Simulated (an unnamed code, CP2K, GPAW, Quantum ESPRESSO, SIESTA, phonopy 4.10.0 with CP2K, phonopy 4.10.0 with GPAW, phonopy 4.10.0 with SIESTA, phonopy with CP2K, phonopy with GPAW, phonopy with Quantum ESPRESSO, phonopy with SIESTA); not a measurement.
# ScB (Pm-3m): phonons from several programs, part 2 of 3

How far do programs and bases agree on the phonons of ScB (Pm-3m)?

Quantum ESPRESSO 7.5; DFT LDA, scalar-relativistic, plane waves, JTH PAW pseudopotentials (first level; the others are named where they enter).

So far, highest frequency (cm⁻¹): step 5 (force constants by phonopy, Quantum ESPRESSO LDA (own cell)) 532.

The structure was built from a prototype and need not be the compound's stable phase.

### Step 8. Force constants by phonopy, GPAW LDA (own cell)

Level of this step: DFT LDA, scalar-relativistic, plane waves, GPAW PAW setups (phonopy 4.10.0 with GPAW).

Input file phonons.py:

```python
import numpy as np
import phonopy

ph = phonopy.load('phonopy_disp.yaml', produce_fc=False, is_nac=False)
f = np.load('forces.npy')
ph.forces = f - f.mean(axis=1, keepdims=True)
ph.produce_force_constants()
ph.symmetrize_force_constants()
ph.run_mesh([2, 2, 2], is_gamma_center=True)
for q, w, x in zip(ph.mesh.qpoints, ph.mesh.weights, ph.mesh.frequencies):
    print('q', np.round(q, 4), 'weight', w, 'THz', np.round(x, 3))
ph.run_mesh([15, 15, 15], is_gamma_center=True)
ph.run_thermal_properties(temperatures=[100, 300], cutoff_frequency=0.05)
for t, F, S, C in zip(*ph.thermal_properties.thermal_properties):
    print(f'T {t:.0f} K  F {F:.3f} kJ/mol  S {S:.3f} J/K/mol  Cv {C:.3f} J/K/mol')
```

Started as:

```
$ python phonons.py
```

What it wrote:

```text
q [0. 0. 0.] weight 1 THz [-0.    -0.    -0.    10.826 10.826 10.826]
q [-0.5  0.   0. ] weight 3 THz [ 5.291  5.291 10.358 10.547 10.547 13.643]
q [-0.5 -0.5  0. ] weight 3 THz [ 2.624  3.569  3.569 11.746 15.942 15.942]
q [-0.5 -0.5 -0.5] weight 1 THz [ 9.37   9.37   9.37  14.412 14.412 14.412]
T 100 K  F 10.829 kJ/mol  S 9.048 J/K/mol  Cv 16.899 J/K/mol
T 300 K  F 5.638 kJ/mol  S 41.448 J/K/mol  Cv 40.770 J/K/mol
```

Numbers from this step:

| Item | Value |
| --- | --- |
| highest optical zone-centre mode (no LO-TO term) | 361.1 cm⁻¹ |
| lowest optical zone-centre mode | 361.1 cm⁻¹ |

No LO-TO term; unit eigenvectors of the mass-weighted matrix. The modes at Γ (shares of kinetic energy by element, %):

| mode | frequency (cm⁻¹) | symmetry | Sc % | B % |
| --- | --- | --- | --- | --- |
| 1 | 0.0 | T1u | 81 | 19 |
| 2 | 0.0 | T1u | 81 | 19 |
| 3 | 0.0 | T1u | 81 | 19 |
| 4 | 361.1 | T1u | 19 | 81 |
| 5 | 361.1 | T1u | 19 | 81 |
| 6 | 361.1 | T1u | 19 | 81 |

Frequencies (cm⁻¹) at each irreducible wavevector; negative means imaginary. Frequencies by wavevector:

| q (fractions) | star | mode 1 | mode 2 | mode 3 | mode 4 | mode 5 | mode 6 |
| --- | --- | --- | --- | --- | --- | --- | --- |
| 0 0 0 | 1 | 0 | 0 | 0 | 361.1 | 361.1 | 361.1 |
| -0.5 0 0 | 3 | 176.5 | 176.5 | 345.5 | 351.8 | 351.8 | 455.1 |
| -0.5 -0.5 0 | 3 | 87.54 | 119 | 119 | 391.8 | 531.8 | 531.8 |
| -0.5 -0.5 -0.5 | 1 | 312.6 | 312.6 | 312.6 | 480.8 | 480.8 | 480.8 |

Phonopy, no LO-TO term. The phonon branches at the labelled points (cm⁻¹):

| point | branch 1 | branch 2 | branch 3 | branch 4 | branch 5 | branch 6 |
| --- | --- | --- | --- | --- | --- | --- |
| Γ | 0 | 0 | 0 | 361 | 361 | 361 |
| X | 176 | 176 | 346 | 352 | 352 | 455 |
| M | 88 | 119 | 119 | 392 | 532 | 532 |
| Γ | 0 | 0 | 0 | 361 | 361 | 361 |
| R | 313 | 313 | 313 | 481 | 481 | 481 |
| X | 176 | 176 | 346 | 352 | 352 | 455 |
| jump to R | 313 | 313 | 313 | 481 | 481 | 481 |
| M | 88 | 119 | 119 | 392 | 532 | 532 |

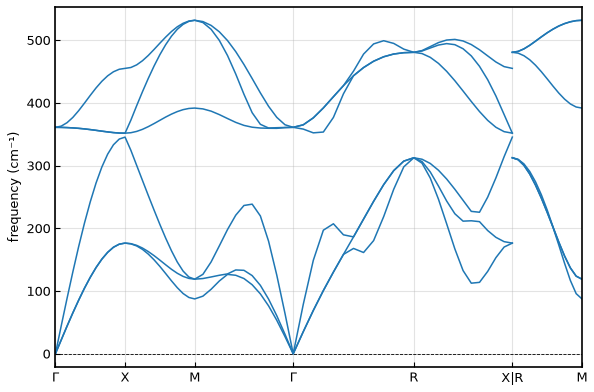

Phonon branches along the path.

The phonon density of states has structure finer than the step of the table below, so its rows give means over 50 cm⁻¹, whole bins alone (the curve runs from -10 to 557 cm⁻¹). Peaks (cm⁻¹: height): B 129.0: 0.00496, 360.8: 0.0203, 425.0: 0.0129, 496.3: 0.0223; Sc 125.5: 0.0243, 214.6: 0.0171, 496.3: 0.00673.

Phonopy on the run's constants, 19x19x19 mesh, Gaussian sigma 4.0 cm-1. The phonon density of states by wavenumber; means over each step; values in 1/cm⁻¹/cell:

| wavenumber (cm⁻¹) | B | Sc |
| --- | --- | --- |
| 50 | 1.2e-4 | 5.0e-4 |
| 100 | 0.00145 | 0.00789 |
| 150 | 0.00327 | 0.0174 |
| 200 | 0.00314 | 0.0137 |
| 250 | 0.00162 | 0.00834 |
| 300 | 3.9e-4 | 0.00215 |
| 350 | 0.00838 | 6.8e-4 |
| 400 | 0.0140 | 0.00153 |
| 450 | 0.0121 | 0.00276 |
| 500 | 0.0150 | 0.00481 |

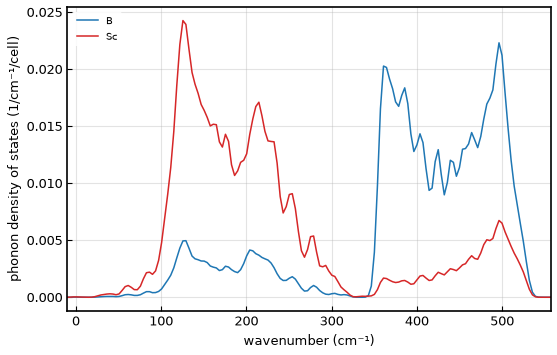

Phonon density of states against wavenumber.

The highest mode goes from 531.6 cm⁻¹ in the first level to 531.8 cm⁻¹, in a cell 0.2 % smaller.

### Step 9. Side by side: Quantum ESPRESSO LDA JTH PAW 40 (own cell) and GPAW LDA 650 (own cell)

Modes are matched by rank at each shared wavevector, so modes of unlike symmetry can be paired where their order differs.

Worked out from the results:

```
root-mean-square difference             : 0.45 cm⁻¹
largest difference                      : 0.94 cm⁻¹
root-mean-square difference on the path : 0.3 cm⁻¹
largest difference on the path          : 0.9 cm⁻¹
```

The 12 of 21 modes that differ most. Frequencies side by side:

| q (reciprocal lattice) | mode | Quantum ESPRESSO LDA JTH PAW 40 (own cell) (cm⁻¹) | GPAW LDA 650 (own cell) (cm⁻¹) |
| --- | --- | --- | --- |
| -0.5 0 0 | 1 | 176.2 | 176.5 |
| -0.5 0 0 | 2 | 176.2 | 176.5 |
| -0.5 0 0 | 4 | 350.9 | 351.8 |
| -0.5 0 0 | 5 | 350.9 | 351.8 |
| -0.5 0 0 | 6 | 454.4 | 455.1 |
| -0.5 -0.5 0 | 4 | 392.4 | 391.8 |
| -0.5 -0.5 -0.5 | 1 | 312.2 | 312.6 |
| -0.5 -0.5 -0.5 | 2 | 312.2 | 312.6 |
| -0.5 -0.5 -0.5 | 3 | 312.2 | 312.6 |
| -0.5 -0.5 -0.5 | 4 | 480.2 | 480.8 |
| -0.5 -0.5 -0.5 | 5 | 480.2 | 480.8 |
| -0.5 -0.5 -0.5 | 6 | 480.2 | 480.8 |

Lines: Quantum ESPRESSO LDA JTH PAW 40 (own cell). Phonon branches along the path, in cm⁻¹:

| point | branch 1 | branch 2 | branch 3 | branch 4 | branch 5 | branch 6 |
| --- | --- | --- | --- | --- | --- | --- |
| Γ | 0 | 0 | 0 | 361 | 361 | 361 |
| X | 176 | 176 | 346 | 351 | 351 | 454 |
| M | 88 | 119 | 119 | 392 | 532 | 532 |
| Γ | 0 | 0 | 0 | 361 | 361 | 361 |
| R | 312 | 312 | 312 | 480 | 480 | 480 |
| X | 176 | 176 | 346 | 351 | 351 | 454 |
| R | 312 | 312 | 312 | 480 | 480 | 480 |
| M | 88 | 119 | 119 | 392 | 532 | 532 |

The same for GPAW LDA 650 (own cell):

(Unchanged from step 8.)

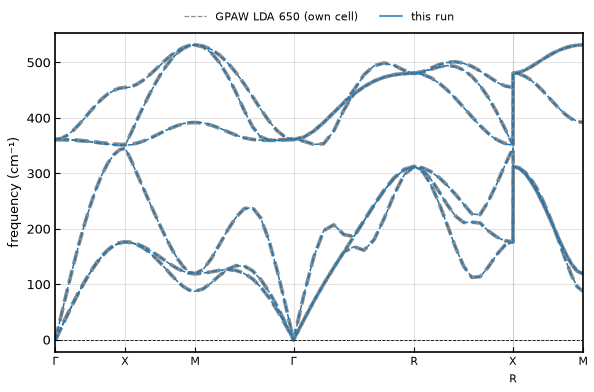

Phonon branches along the path; dashed: GPAW LDA 650 (own cell).

Differences on the mesh leave out the acoustic modes at Γ and count each listed wavevector once.

The largest difference on the solved modes is 0.94 cm⁻¹, 0.18 % of the first level's highest frequency.

### Step 10. Displaced cells, SIESTA LDA DZ

Strictly confined atomic orbitals (DZ) keep the basis small; forces then carry an error of the basis and a ripple from the real-space grid.

This step: DFT LDA, numerical atomic orbitals (DZ), PseudoDojo norm-conserving pseudopotentials converted to PSML (SIESTA 5.4.2).

Input file forces.py:

```python
import os
import numpy as np
from ase.io import read, write
from ase.units import Rydberg
from ase.calculators.siesta import Siesta
from ase.calculators.siesta.parameters import Species
from glob import glob

def calculator(label):
    return Siesta(label='siesta', directory=label, command='mpirun -n 4 siesta < PREFIX.fdf > PREFIX.out', xc='PW92', basis_set='DZ',
                  energy_shift=0.002 * Rydberg, mesh_cutoff=800 * Rydberg, spin='non-polarized', pseudo_path=os.path.abspath('pseudo'), symlink_pseudos=True,
                  species=[Species(symbol=e, basis_set='DZ', pseudopotential=e + '.psml') for e in ['Sc', 'B']],
                  fdf_arguments={'kgrid.MonkhorstPack': ['6 0 0 0.0', '0 6 0 0.0', '0 0 6 0.0'], 'SCF.DM.Tolerance': 1e-6, 'MaxSCFIterations': 200, 'SCF.MustConverge': True,
                                 'ElectronicTemperature': '0.1 eV', 'SCF.Mixer.Weight': 0.2, 'SCF.Mixer.History': 8, 'Diag.ParallelOverK': True,
                                 'Grid.CellSampling': ['0.5 0.5 0.0', '0.5 0.0 0.5', '0.0 0.5 0.5']})

forces = []
for name in sorted(glob('POSCAR-*')):
    atoms = read(name, format='vasp')
    atoms.calc = calculator(name.replace('POSCAR', 'disp'))
    forces.append(atoms.get_forces())
    print(name, 'energy', round(atoms.get_potential_energy(), 6), 'eV  largest force', round(float(abs(forces[-1]).max()), 5), 'eV/A', flush=True)
np.save('forces.npy', np.array(forces))
```

Input file POSCAR:

```
Sc B 
 1.0000000000000000
     2.9042186999999990    0.0000000000000000    0.0000000000000000
     0.0000000000000000    2.9042186999999990    0.0000000000000000
     0.0000000000000000    0.0000000000000000    2.9042186999999990
 Sc  B  
   1   1
Direct
  0.5000000000000000  0.5000000000000000  0.5000000000000000
  0.0000000000000000  0.0000000000000000  0.0000000000000000
```

Input file displace.py:

```python
import phonopy
from phonopy.interface.calculator import read_crystal_structure, write_supercells_with_displacements

cell, info = read_crystal_structure('POSCAR', interface_mode='vasp')
ph = phonopy.Phonopy(cell, supercell_matrix=[2, 2, 2], primitive_matrix='P')
ph.generate_displacements(distance=0.02)
write_supercells_with_displacements('vasp', ph.supercell, ph.supercells_with_displacements)
ph.save('phonopy_disp.yaml')
print(len(ph.supercells_with_displacements), 'displaced supercells of', len(ph.supercell), 'atoms')
```

Started as:

```
$ python displace.py
$ python forces.py
```

What it wrote:

```text
POSCAR-001 energy -11170.016472 eV  largest force 0.22623 eV/A
POSCAR-002 energy -11170.017328 eV  largest force 0.14249 eV/A
```

Hardware: 4 MPI ranks of AMD EPYC 9R45, shared host.

Numbers from this step:

```yaml
net_force_left_over_by_displaced_cell: 7.40e-4, 2.00e-5 eV/Å
```

The largest force components lie between 0.14 and 0.23 eV/Å.

### Step 11. From forces to phonons, SIESTA LDA DZ

phonons.py is that of step 8.

Started as:

```
$ python phonons.py
```

What it wrote:

```text
q [0. 0. 0.] weight 1 THz [-0.    -0.     0.    10.791 10.791 10.791]
q [-0.5  0.   0. ] weight 3 THz [ 5.341  5.341 10.502 10.502 10.577 14.367]
q [-0.5 -0.5  0. ] weight 3 THz [ 2.338  3.68   3.68  11.669 16.9   16.9  ]
q [-0.5 -0.5 -0.5] weight 1 THz [ 9.717  9.717  9.717 15.29  15.29  15.29 ]
T 100 K  F 11.135 kJ/mol  S 9.019 J/K/mol  Cv 16.635 J/K/mol
T 300 K  F 6.013 kJ/mol  S 40.861 J/K/mol  Cv 40.300 J/K/mol
```

Worked out from the results:

```yaml
highest_optical_zone_centre_mode_no_lo_to_term: 359.9 cm⁻¹
lowest_optical_zone_centre_mode: 359.9 cm⁻¹
lowest_mode_on_the_q_mesh_acoustic_ones_at_the_zone_centre_apart: 77.99 cm⁻¹
```

No LO-TO term; unit eigenvectors of the mass-weighted matrix. The modes at Γ (shares of kinetic energy by element, %):

| mode | frequency (cm⁻¹) | symmetry | Sc % | B % |
| --- | --- | --- | --- | --- |
| 1 | 0.0 | T1u | 81 | 19 |
| 2 | 0.0 | T1u | 81 | 19 |
| 3 | 0.0 | T1u | 81 | 19 |
| 4 | 359.9 | T1u | 19 | 81 |
| 5 | 359.9 | T1u | 19 | 81 |
| 6 | 359.9 | T1u | 19 | 81 |

Frequencies (cm⁻¹) at each irreducible wavevector; negative means imaginary. Frequencies by wavevector:

| q (fractions) | star | mode 1 | mode 2 | mode 3 | mode 4 | mode 5 | mode 6 |
| --- | --- | --- | --- | --- | --- | --- | --- |
| 0 0 0 | 1 | 0 | 0 | 0 | 359.9 | 359.9 | 359.9 |
| -0.5 0 0 | 3 | 178.1 | 178.1 | 350.3 | 350.3 | 352.8 | 479.2 |
| -0.5 -0.5 0 | 3 | 77.99 | 122.8 | 122.8 | 389.2 | 563.7 | 563.7 |
| -0.5 -0.5 -0.5 | 1 | 324.1 | 324.1 | 324.1 | 510 | 510 | 510 |

The highest mode goes from 532 cm⁻¹ in the first level to 564 cm⁻¹ in the same cell.

### Step 12. The two compared: Quantum ESPRESSO LDA JTH PAW 40 (own cell) and SIESTA LDA DZ

Modes are paired by rank here, not by symmetry.

Numbers from this step:

* root-mean-square difference: 16.82 cm⁻¹
* largest difference: 32.16 cm⁻¹
* root-mean-square difference on the path: 15.2 cm⁻¹
* largest difference on the path: 32.1 cm⁻¹

The 12 of 21 modes that differ most. Frequencies side by side:

| q (reciprocal lattice) | mode | Quantum ESPRESSO LDA JTH PAW 40 (own cell) (cm⁻¹) | SIESTA LDA DZ (cm⁻¹) |
| --- | --- | --- | --- |
| -0.5 0 0 | 3 | 345.5 | 350.3 |
| -0.5 0 0 | 6 | 454.4 | 479.2 |
| -0.5 -0.5 0 | 1 | 87.54 | 77.99 |
| -0.5 -0.5 0 | 2 | 119.3 | 122.8 |
| -0.5 -0.5 0 | 5 | 531.6 | 563.7 |
| -0.5 -0.5 0 | 6 | 531.6 | 563.7 |
| -0.5 -0.5 -0.5 | 1 | 312.2 | 324.1 |
| -0.5 -0.5 -0.5 | 2 | 312.2 | 324.1 |
| -0.5 -0.5 -0.5 | 3 | 312.2 | 324.1 |
| -0.5 -0.5 -0.5 | 4 | 480.2 | 510 |
| -0.5 -0.5 -0.5 | 5 | 480.2 | 510 |
| -0.5 -0.5 -0.5 | 6 | 480.2 | 510 |

Lines: Quantum ESPRESSO LDA JTH PAW 40 (own cell). The phonon branches at the labelled points (cm⁻¹):

| point | branch 1 | branch 2 | branch 3 | branch 4 | branch 5 | branch 6 |
| --- | --- | --- | --- | --- | --- | --- |
| Γ | 0 | 0 | 0 | 361 | 361 | 361 |
| X | 176 | 176 | 346 | 351 | 351 | 454 |
| M | 88 | 119 | 119 | 392 | 532 | 532 |
| Γ | 0 | 0 | 0 | 361 | 361 | 361 |
| R | 312 | 312 | 312 | 480 | 480 | 480 |
| X | 176 | 176 | 346 | 351 | 351 | 454 |
| R | 312 | 312 | 312 | 480 | 480 | 480 |
| M | 88 | 119 | 119 | 392 | 532 | 532 |

The same for SIESTA LDA DZ:

| point | branch 1 | branch 2 | branch 3 | branch 4 | branch 5 | branch 6 |
| --- | --- | --- | --- | --- | --- | --- |
| Γ | 0 | 0 | 0 | 360 | 360 | 360 |
| X | 178 | 178 | 350 | 350 | 353 | 479 |
| M | 78 | 123 | 123 | 389 | 564 | 564 |
| Γ | 0 | 0 | 0 | 360 | 360 | 360 |
| R | 324 | 324 | 324 | 510 | 510 | 510 |
| X | 178 | 178 | 350 | 350 | 353 | 479 |
| R | 324 | 324 | 324 | 510 | 510 | 510 |
| M | 78 | 123 | 123 | 389 | 564 | 564 |

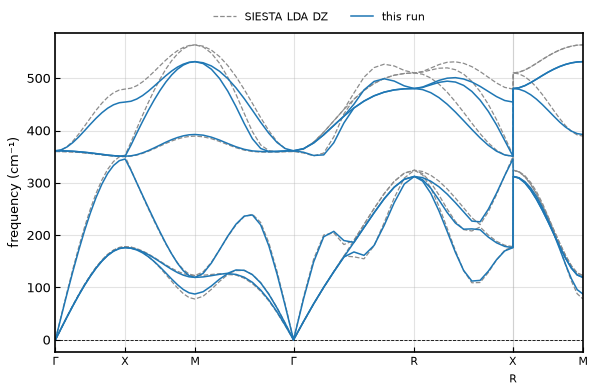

Phonon branches along the path; dashed: SIESTA LDA DZ.

Differences on the mesh leave out the acoustic modes at Γ and count each listed wavevector once.

The largest difference on the solved modes is 32.2 cm⁻¹, 6.0 % of the first level's highest frequency, between 532 and 564 cm⁻¹ as paired by rank.

### Step 13. Displaced cells, CP2K LDA SZV-MOLOPT-SR-GTH

Gaussian orbitals (SZV-MOLOPT-SR-GTH) carry the states and a plane-wave grid the density; both limit the forces.

This step: DFT LDA, Gaussian and plane waves, SZV-MOLOPT-SR-GTH basis, GTH pseudopotentials (CP2K 2026.2).

Input file forces.py:

```python
import os
import numpy as np
from ase.io import read, write
from ase.units import Rydberg
from ase.calculators.cp2k import CP2K
from glob import glob

INP = '''&FORCE_EVAL
 &DFT
  &XC
   &XC_FUNCTIONAL PADE
   &END
  &END
  &MGRID
   REL_CUTOFF 60
  &END
  &QS
   EPS_DEFAULT 1E-12
  &END
  &KPOINTS
   SCHEME MONKHORST-PACK 2 2 2
   GAMMA_CENTERED T
  &END
  &SCF
   EPS_SCF 2E-8
   SCF_GUESS ATOMIC
   ADDED_MOS 32
   &DIAGONALIZATION
   &END
   &MIXING
    METHOD BROYDEN_MIXING
    ALPHA 0.2
    NBUFFER 10
   &END
   &SMEAR
    METHOD FERMI_DIRAC
    ELECTRONIC_TEMPERATURE 1160
   &END
  &END
 &END
&END'''

def calculator(label):
    return CP2K(command='mpirun -n 4 cp2k.psmp -s', label=label, xc=None, basis_set='SZV-MOLOPT-SR-GTH', basis_set_file='BASIS_MOLOPT',
                potential_file='GTH_POTENTIALS', pseudo_potential='GTH-PADE', cutoff=800 * Rydberg, max_scf=200,
                stress_tensor=False, print_level='MEDIUM', inp=INP)

forces = []
for name in sorted(glob('POSCAR-*')):
    atoms = read(name, format='vasp')
    atoms.calc = calculator(name.replace('POSCAR', 'disp'))
    forces.append(atoms.get_forces())
    print(name, 'energy', round(atoms.get_potential_energy(), 6), 'eV  largest force', round(float(abs(forces[-1]).max()), 5), 'eV/A', flush=True)
    atoms.calc.close()
np.save('forces.npy', np.array(forces))
```

POSCAR is that of step 10.

displace.py is that of step 10.

Started as:

```
$ python displace.py
$ python forces.py
```

What it wrote:

```text
POSCAR-001 energy -10754.221831 eV  largest force 0.09976 eV/A
POSCAR-002 energy -10754.222498 eV  largest force 0.04848 eV/A
```

Worked out from the results:

```
net force left over, by displaced cell : 5.00e-5, 3.00e-5 eV/Å
```

The largest force components lie between 0.048 and 0.100 eV/Å.

### Step 14. From forces to phonons, CP2K LDA SZV-MOLOPT-SR-GTH

phonons.py is that of step 11.

Started as:

```
$ python phonons.py
```

What it wrote:

```text
q [0. 0. 0.] weight 1 THz [-0.     0.     0.     5.679  5.679  5.679]
q [-0.5  0.   0. ] weight 3 THz [-4.312  1.291  1.291  4.785  5.882  5.882]
q [-0.5 -0.5  0. ] weight 3 THz [-4.217 -4.217 -2.437  8.762 14.661 14.661]
q [-0.5 -0.5 -0.5] weight 1 THz [-11.006 -11.006 -11.006   7.82    7.82    7.82 ]
T 100 K  F 5.174 kJ/mol  S 11.133 J/K/mol  Cv 13.777 J/K/mol
T 300 K  F 0.389 kJ/mol  S 35.001 J/K/mol  Cv 27.906 J/K/mol
```

Worked out from the results:

* share of modes beyond 3i cm⁻¹ on the dense interpolated mesh: 0.3666
* lowest frequency on the path: -367.1 cm⁻¹
* highest optical zone-centre mode (no LO-TO term): 189.4 cm⁻¹
* lowest optical zone-centre mode: 189.4 cm⁻¹
* lowest mode on the q mesh (acoustic ones at the zone centre apart): -367.1 cm⁻¹

(Continued in part 3 of 3.)

[Host names and launcher messages were left out of these logs when they were recorded.]

[Logs are printed without paths, hosts, clocks, repeated set-up lines and the standing remarks that a program may print on its own settings, such as how far it seeks lower states.]

[Hosts, paths, dates, database ids (printed as entryN), source tags and the programs' standing remarks are cut or masked in the printed files.]
